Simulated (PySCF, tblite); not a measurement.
# BH10N3Si2: geometry, infrared bands and NMR shifts

Aim: predict the infrared bands and NMR shifts of BH10N3Si2 (`NBN([SiH3])[SiH2]N`).

Programs: tblite 0.8.0 and PySCF 2.14.0, with density-fitted response routines of our own. Each step states its level of theory. These are calculated values for one molecule in the gas phase, unless marked as measured. Atoms are numbered from 0 throughout.

### 1 Starting geometry

16 atoms, charge 0, multiplicity 1; geometry from: force field or distance geometry start.

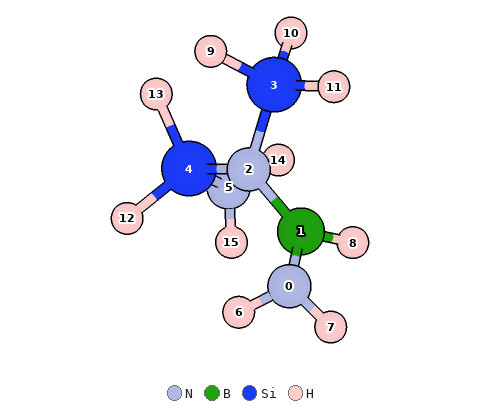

The starting geometry (nitrogen light blue, boron green, silicon blue, hydrogen pink), atoms numbered.

### 2 Relaxing the molecule with GFN2-xTB

Job settings and geometry (Å):

```
{"job": {"kind": "relax", "xc": "GFN2-xTB", "basis": "xTB"}, "charge": 0, "multiplicity": 1}
N      2.448800     0.930400    -0.158800
B      1.086000     0.631900     0.487900
N      0.247600    -0.399700    -0.151100
Si     0.266600    -2.007200     0.501600
Si    -1.238200     0.127300    -0.912100
N     -2.243500     1.253600     0.009200
H      2.206700     1.355700    -1.098200
H      2.936200     1.678600     0.404000
H      0.830700     1.241100     1.481300
H      0.284300    -2.987800    -0.604000
H     -1.008200    -2.268400     1.217300
H      1.435500    -2.336900     1.331800
H     -0.916600     0.670200    -2.240200
H     -2.065100    -1.073100    -1.165500
H     -2.258200     0.939400     0.994300
H     -2.020100     2.253800    -0.109000
```

On the command line:

```bash
OMP_NUM_THREADS=1 python probes_run.py task.json out
```

The driver reads the jobs from task.json and runs them one after another.

Log:

```text
step      E/eV     max force
  0    -506.92784    3.040
  1    -507.21892    2.020
  2    -507.38950    1.498
  3    -507.44873    1.034
  4    -507.58446    1.429
  5    -507.63377    1.007
  6    -507.75556    0.602
  7    -507.79677    0.565
  8    -507.82442    0.539
  9    -507.85231    0.412
 10    -507.86733    0.497
 11    -507.88052    0.476
 12    -507.89603    0.278
 13    -507.91715    0.352
 14    -507.92600    0.356
 15    -507.93622    0.242
 16    -507.94336    0.209
 17    -507.95111    0.220
 18    -507.95685    0.182
 19    -507.96102    0.178
 20    -507.96434    0.170
 21    -507.96764    0.139
 22    -507.97061    0.154
 23    -507.97313    0.142
 24    -507.97580    0.132
 25    -507.97920    0.141
 26    -507.98382    0.192
 27    -507.98945    0.174
 28    -507.99495    0.192
 29    -507.99974    0.228
 30    -508.00371    0.186
 31    -508.00660    0.118
 32    -508.00869    0.095
 33    -508.01031    0.093
 34    -508.01171    0.097
 35    -508.01290    0.071
 36    -508.01392    0.072
 37    -508.01483    0.078
 38    -508.01566    0.087
 39    -508.01641    0.070
 40    -508.01707    0.060
 41    -508.01769    0.076
 42    -508.01834    0.080
 43    -508.01901    0.085
 44    -508.01978    0.083
 45    -508.02071    0.082
 46    -508.02177    0.091
 47    -508.02294    0.097
 48    -508.02433    0.089
 49    -508.02614    0.098
 50    -508.02881    0.135
 51    -508.03279    0.137
 52    -508.03818    0.216
 53    -508.03786    0.437
 54    -508.04423    0.227
 55    -508.04665    0.194
 56    -508.05055    0.169
 57    -508.05428    0.194
 58    -508.05753    0.162
 59    -508.05964    0.122
 60    -508.06165    0.125
 61    -508.06465    0.169
 62    -508.07043    0.245
 63    -508.07845    0.302
 64    -508.08490    0.400
 65    -508.06015    1.111
 66    -508.09129    0.637
 67    -508.09574    0.353
 68    -508.10246    0.201
 69    -508.10880    0.446
 70    -508.11865    0.251
 71    -508.13054    0.138
 72    -508.14566    0.454
 73    -508.15169    0.288
 74    -508.15548    0.227
 75    -508.15659    0.484
 76    -508.16456    0.152
 77    -508.16899    0.119
 78    -508.17585    0.246
 79    -508.17903    0.153
 80    -508.18275    0.164
 81    -508.19092    0.281
 82    -508.19519    0.298
 83    -508.19870    0.187
 84    -508.20451    0.201
 85    -508.20824    0.218
 86    -508.21277    0.169
 87    -508.21739    0.137
 88    -508.21972    0.125
 89    -508.22240    0.143
 90    -508.22496    0.142
 91    -508.22726    0.150
 92    -508.22914    0.112
 93    -508.23054    0.103
 94    -508.23220    0.104
 95    -508.23413    0.116
 96    -508.23580    0.093
 97    -508.23702    0.098
 98    -508.23802    0.083
 99    -508.23893    0.082
100    -508.23956    0.079
101    -508.23988    0.041
102    -508.24001    0.036
103    -508.24014    0.037
104    -508.24043    0.061
105    -508.24089    0.065
106    -508.24151    0.069
107    -508.24215    0.064
108    -508.24272    0.053
109    -508.24322    0.060
110    -508.24389    0.056
111    -508.24493    0.073
112    -508.24669    0.127
113    -508.24743    0.235
114    -508.24939    0.315
115    -508.25099    0.353
116    -508.25291    0.130
117    -508.25381    0.113
118    -508.25609    0.097
119    -508.25691    0.123
120    -508.25767    0.096
121    -508.25839    0.087
122    -508.25917    0.099
123    -508.26013    0.127
124    -508.26189    0.151
125    -508.26386    0.143
126    -508.26560    0.099
127    -508.26663    0.105
128    -508.26725    0.088
129    -508.26805    0.150
130    -508.26917    0.100
131    -508.27206    0.093
132    -508.27282    0.059
133    -508.27367    0.134
134    -508.27428    0.100
135    -508.27529    0.102
136    -508.27698    0.124
137    -508.26628    0.671
138    -508.27841    0.100
139    -508.27891    0.055
140    -508.27968    0.053
141    -508.28004    0.053
142    -508.28195    0.080
143    -508.28305    0.087
144    -508.28424    0.085
145    -508.28490    0.088
146    -508.28524    0.053
147    -508.28558    0.067
148    -508.28595    0.061
149    -508.28625    0.068
150    -508.28674    0.077
151    -508.28742    0.065
152    -508.28808    0.049
153    -508.28849    0.055
154    -508.28871    0.034
155    -508.28884    0.025
156    -508.28898    0.015
157    -508.28904    0.013
158    -508.28907    0.019
159    -508.28910    0.019
160    -508.28914    0.020
161    -508.28918    0.015
162    -508.28922    0.014
163    -508.28924    0.010
```

The steps of the relaxation: (not every step is listed)

```
step  energy from step 0 (eV)  largest force (eV/Å)
   0                   0.0000                3.0400
   1                  -0.2911                2.0196
   2                  -0.4617                1.4984
   3                  -0.5209                1.0342
   4                  -0.6566                1.4294
   5                  -0.7059                1.0066
   6                  -0.8277                0.6022
   7                  -0.8689                0.5649
   8                  -0.8966                0.5391
  23                  -1.0453                0.1420
  38                  -1.0878                0.0871
  53                  -1.1100                0.4375
  68                  -1.1746                0.2011
  83                  -1.2709                0.1874
  98                  -1.3102                0.0830
 113                  -1.3196                0.2352
 128                  -1.3394                0.0879
 143                  -1.3552                0.0872
 158                  -1.3612                0.0188
 159                  -1.3613                0.0188
 160                  -1.3613                0.0200
 161                  -1.3613                0.0148
 162                  -1.3614                0.0139
 163                  -1.3614                0.0102
```

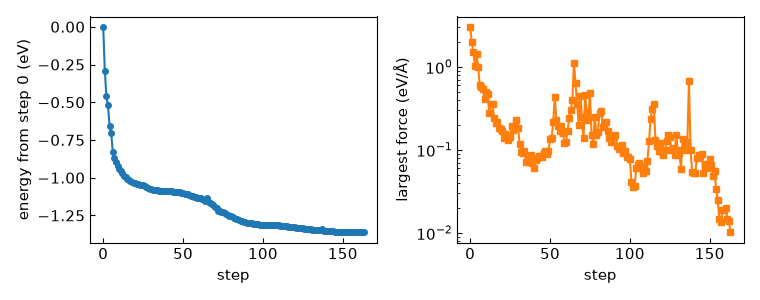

Energy and largest force along the relaxation.

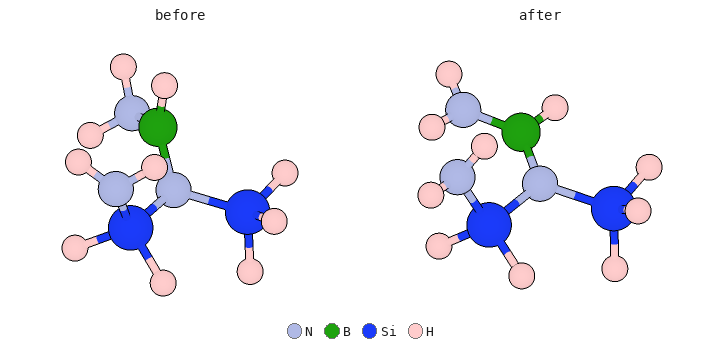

The geometry before (left) and after (right).

Close pairs (by a distance rule), those that changed most:

```
  bond  before (Å)  after (Å)  change (Å)
 N0–B1       1.538      1.391      -0.147
 N0–H6       1.059      1.005      -0.054
 N0–H7       1.056      1.004      -0.051
Si4–N5       1.769      1.730      -0.038
 B1–N2       1.475      1.437      -0.038
N5–H14       1.034      1.007      -0.027
N5–H15       1.032      1.008      -0.023
 B1–H8       1.193      1.174      -0.019
```

The final coordinates are the input of the step that follows.

### 3 Infrared spectrum with GFN2-xTB

Job settings and geometry (Å):

```
{"job": {"kind": "ir", "xc": "GFN2-xTB", "basis": "xTB"}, "charge": 0, "multiplicity": 1}
N      1.512056     1.621582    -0.097407
B      1.436498     0.307030     0.349975
N      0.289058    -0.521055     0.097670
Si     0.202435    -2.137967     0.731524
Si    -1.017447     0.041717    -0.916121
N     -1.647016     1.494332    -0.217920
H      0.762978     2.075407    -0.590390
H      2.305455     2.215606     0.063725
H      2.347172    -0.125186     0.952475
H      0.165832    -3.092053    -0.383902
H     -1.026093    -2.266326     1.529176
H      1.361836    -2.397185     1.579713
H     -0.532156     0.430719    -2.246441
H     -1.981802    -1.059652    -1.032752
H     -2.484504     1.884672    -0.618544
H     -1.701900     1.537303     0.787809
```

Log:

```text
mode    cm-1     km/mol
  1      32.9      0.66
  2      59.2      1.58
  3      98.7      1.89
  4     145.5      0.98
  5     190.7     10.11
  6     208.9      5.18
  7     229.5      1.99
  8     273.4      6.19
  9     399.5      2.96
 10     474.3     61.77
 11     516.4     16.89
 12     550.5    132.83
 13     560.0     19.70
 14     571.9    118.30
 15     582.5     75.32
 16     590.5    141.12
 17     614.5     63.57
 18     730.4    183.70
 19     776.1    138.80
 20     782.1    138.05
 21     799.6    191.81
 22     805.6    161.25
 23     811.1    409.53
 24     839.8    143.62
 25     853.5    172.85
 26     878.6    152.02
 27     995.2    389.49
 28    1089.7     43.33
 29    1150.2    239.34
 30    1355.5    498.96
 31    1515.9     48.11
 32    1531.2    190.09
 33    2175.3     99.16
 34    2186.5    736.96
 35    2201.5    241.81
 36    2220.1    329.40
 37    2277.9    301.63
 38    2585.2    231.35
 39    3467.7      1.74
 40    3501.5      0.57
 41    3505.9      3.21
 42    3547.4      0.75
```

Which atoms move in the most intense modes:

```
cm⁻¹  km/mol                                  atoms
 811   409.5  H10 20 %, H11 16 %, H9 15 %, H12 12 %
 995   389.5                      N2 70 %, Si3 11 %
1150   239.3              B1 35 %, N2 30 %, N0 16 %
1356   499.0                       B1 62 %, H7 11 %
2186   737.0  H10 37 %, H13 29 %, H12 16 %, H9 13 %
2202   241.8                      H9 76 %, H12 13 %
2220   329.4                     H12 50 %, H13 40 %
2278   301.6                               H11 96 %
```

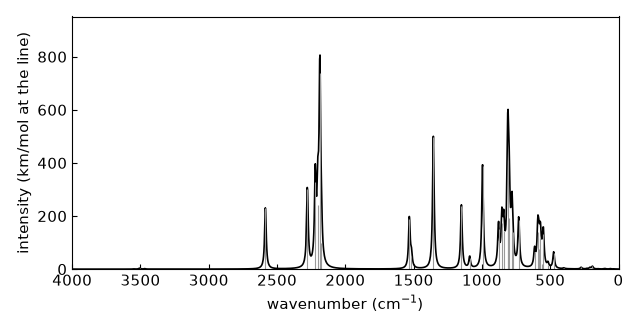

The infrared spectrum from these modes, unscaled. Lines are broadened to a width of 14 cm⁻¹ (Lorentzian).

### 4 Nuclear shieldings: PBE0/pcSseg-1

The job, as its differences from that of step 3:

```diff
@@ -1,2 +1,2 @@
-{"job": {"kind": "ir", "xc": "GFN2-xTB", "basis": "xTB"}, "charge": 0, "multiplicity": 1}
+{"job": {"kind": "nmr", "xc": "PBE0", "basis": "pcSseg-1"}, "charge": 0, "multiplicity": 1}
 N      1.512056     1.621582    -0.097407
```

Level: GIAO PBE0/pcSseg-1 NMR shielding, non-relativistic, gas phase.

Log:

```text
coarse grid: 13720 points
cycle   1  E = -773.6184770456  dE =  4.597e-01  |g| = 6.386e-01  |ddm| = 3.499e+00
cycle   2  E = -773.5428396180  dE =  7.564e-02  |g| = 8.679e-01  |ddm| = 1.261e+00
cycle   3  E = -773.7058082205  dE = -1.630e-01  |g| = 7.200e-02  |ddm| = 8.307e-01
cycle   4  E = -773.7066360600  dE = -8.278e-04  |g| = 3.929e-02  |ddm| = 7.858e-02
cycle   5  E = -773.7069444551  dE = -3.084e-04  |g| = 9.910e-03  |ddm| = 3.281e-02
cycle   6  E = -773.7069656772  dE = -2.122e-05  |g| = 1.954e-03  |ddm| = 9.377e-03
cycle   7  E = -773.7069667073  dE = -1.030e-06  |g| = 2.850e-04  |ddm| = 2.223e-03
final grid: 121760 points
cycle   8  E = -773.7305421259  dE = -2.279e-05  |g| = 8.443e-03  |ddm| = 2.030e-02
cycle   9  E = -773.7305287153  dE =  1.341e-05  |g| = 1.170e-02  |ddm| = 1.576e-02
cycle  10  E = -773.7305571234  dE = -2.841e-05  |g| = 5.488e-04  |ddm| = 9.138e-03
cycle  11  E = -773.7305571737  dE = -5.025e-08  |g| = 2.625e-04  |ddm| = 5.317e-04
cycle  12  E = -773.7305571870  dE = -1.328e-08  |g| = 7.700e-05  |ddm| = 2.130e-04
cycle  13  E = -773.7305571883  dE = -1.312e-09  |g| = 1.724e-05  |ddm| = 7.658e-05
cycle  14  E = -773.7305571883  dE = -7.662e-11  |g| = 3.390e-06  |ddm| = 2.014e-05
converged SCF energy = -773.7305571883

GIAO shielding tensors (ppm)
atom      isotropic    diamagn.    paramagn.     s11        s22        s33       span
  0 N      175.028     319.438    -144.410     99.657    201.913    223.514    123.856
  1 B       72.451     195.726    -123.274     42.436     69.849    105.069     62.633
  2 N      209.427     330.781    -121.354    126.278    236.593    265.409    139.132
  3 Si     392.187     879.990    -487.802    338.365    376.103    462.094    123.728
  4 Si     383.597     881.585    -497.988    354.748    372.939    423.104     68.356
  5 N      250.438     319.054     -68.616    207.982    251.858    291.473     83.490
  6 H       27.479      33.396      -5.916     20.276     27.833     34.328     14.052
  7 H       28.316      30.012      -1.696     23.305     24.826     36.816     13.511
  8 H       27.265      31.699      -4.433     24.434     28.434     28.928      4.494
  9 H       26.924      29.154      -2.230     23.220     24.972     32.581      9.361
 10 H       26.872      29.644      -2.772     23.064     25.510     32.043      8.979
 11 H       26.845      29.440      -2.595     23.695     25.530     31.310      7.614
 12 H       26.447      30.712      -4.265     23.798     24.292     31.252      7.454
 13 H       26.352      30.506      -4.153     22.373     25.552     31.132      8.760
 14 H       31.956      30.153       1.802     24.894     26.760     44.213     19.319
 15 H       31.532      33.191      -1.659     24.824     28.932     40.841     16.017
```

Run time: 83 s. Hardware: 1 thread of Intel Xeon at 2.50GHz, shared host; peak memory 0.69 GiB.

The references, computed at this level on geometries of the same kind, shield at (ppm): ¹H TMS 31.72, ²⁹Si TMS 349.2, ¹⁵N NH3 267.7, ¹¹B BF3·OEt2 100.1. Their shielding less the atom's gives the shift. The references are single molecules in the gas phase, so shifts against H2O, NH3, PH3, H3PO4 or CFCl3 are not on the usual liquid scales and can be off by tens of ppm. Atoms listed in one row are averaged.

```
       atoms                          environment  σ (ppm)  δ (ppm)
    H12, H13  hydrogen on a silicon bonded to 2 N    26.40     5.32
H9, H10, H11    hydrogen on a silicon bonded to N    26.88     4.84
          H8    hydrogen on a boron bonded to 2 N    27.27     4.45
      H6, H7   hydrogen on a nitrogen bonded to B    27.90     3.82
    H14, H15  hydrogen on a nitrogen bonded to Si    31.74    -0.03
          N0            nitrogen bonded to B, 2 H    175.0     92.7
          N2           nitrogen bonded to B, 2 Si    209.4     58.3
          N5           nitrogen bonded to Si, 2 H    250.4     17.3
          B1               boron bonded to 2 N, H     72.5     27.6
         Si4           silicon bonded to 2 N, 2 H    383.6    -34.4
         Si3             silicon bonded to N, 3 H    392.2    -43.0
```

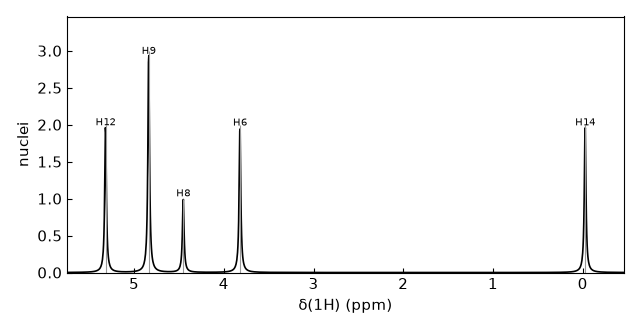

¹H lines at the computed shifts, without couplings. Lines are broadened to a width of 0.02 ppm (Lorentzian).

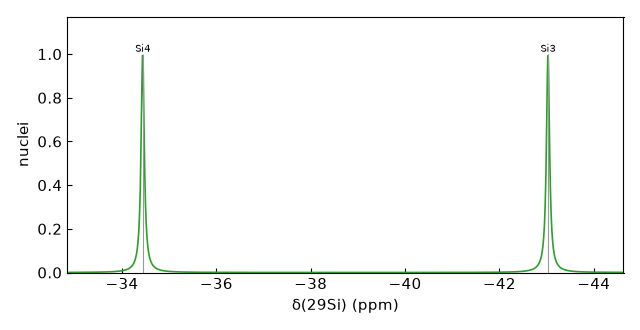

²⁹Si lines at the computed shifts, without couplings. Lines are broadened to a width of 0.08 ppm (Lorentzian).

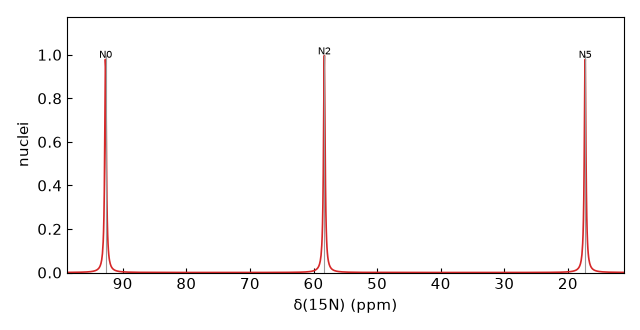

¹⁵N lines at the computed shifts, without couplings. Lines are broadened to a width of 0.30 ppm (Lorentzian).

The run also stored atomic charges by several schemes (e):

```
atoms  Mulliken    IAO  Hirshfeld  ESP fit
   N0     -0.47  -0.57      -0.25    -1.00
   B1      0.37   0.14       0.13     0.52
   N2     -0.95  -0.81      -0.30    -0.57
  Si3      0.62   0.76       0.35     0.48
  Si4      0.84   1.00       0.40     0.82
   N5     -0.64  -0.85      -0.31    -1.06
```

Mulliken charges:

N0 -0.47; B1 0.37; N2 -0.95; Si3 0.62; Si4 0.84; N5 -0.64; H6 0.19; H7 0.19; H8 -0.02; H9 -0.10; H10 -0.10; H11 -0.09; H12 -0.10; H13 -0.12; H14 0.19; H15 0.19

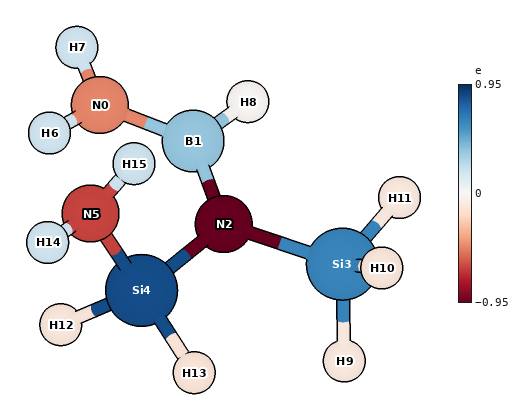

Mulliken charges, as colours on the atoms.

Mayer bond orders: N0–B1 1.33, B1–N2 1.04, N2–Si3 0.90, N2–Si4 0.90, Si4–N5 1.01.

### 5 What came out

```
                                                              quantity                              value
                             strongest single infrared mode (GFN2-xTB)              2186 cm⁻¹, 737 km/mol
                                          zero-point energy (GFN2-xTB)                      69.6 kcal/mol
¹H shifts against TMS (PBE0/pcSseg-1, means over atoms taken as alike)  5.32, 4.84, 4.45, 3.82, -0.03 ppm
                                ¹⁵N shifts against NH3 (PBE0/pcSseg-1)               92.7, 58.3, 17.3 ppm
                           ¹¹B shifts against BF3·OEt2 (PBE0/pcSseg-1)                           27.6 ppm
                               ²⁹Si shifts against TMS (PBE0/pcSseg-1)                   -34.4, -43.0 ppm
```

The optimisation took 163 steps and gained 1.361 eV; among the close pairs (by a distance rule), N0–B1 changed most, from 1.538 to 1.391 Å. All 42 modes are real, so the xTB geometry is a minimum. The strongest single mode, at 2186 cm⁻¹, is carried by H10, H13, H12, H9. GFN2-xTB is a fitted tight-binding method: band positions and strengths are rough. Its intensities can rank the bands wrongly. At PBE0/pcSseg-1: Shielding is most anisotropic at N2 (span 139 ppm, paramagnetic term -121 ppm).
